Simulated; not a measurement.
# Where S sits on Rh(111)

S atoms on one face of a Rh(111) slab of four planes, one for every four atoms of the outermost plane. The atoms were relaxed with PBE. Deeper planes are drawn paler.

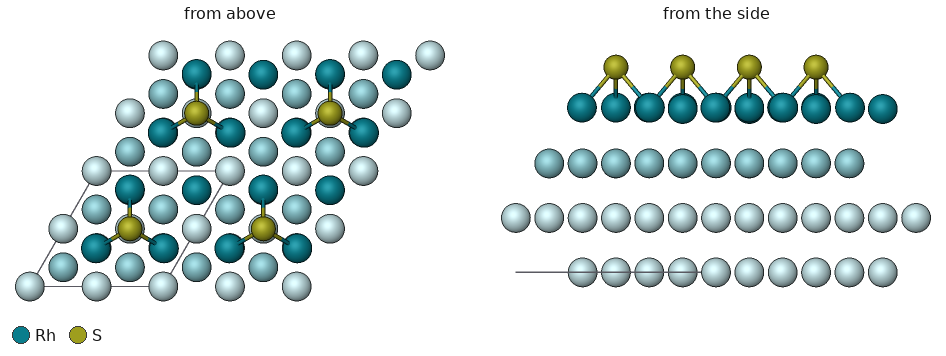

Each S sits in a hollow between three atoms, 1.64 Å above the outermost plane of Rh, with S–Rh distances of 2.27 Å. No atom of the second plane lies below it, which makes it the fcc hollow. Whether another site would be lower in energy isn't told by this run.

Cost of the run (relaxation of atoms and DOS, PBE, Rh16S, 17 atoms, k-mesh 6×6×1, cutoff 420 eV): 2.1 min of wall time on 4 threads of Arm Neoverse V1, shared host.
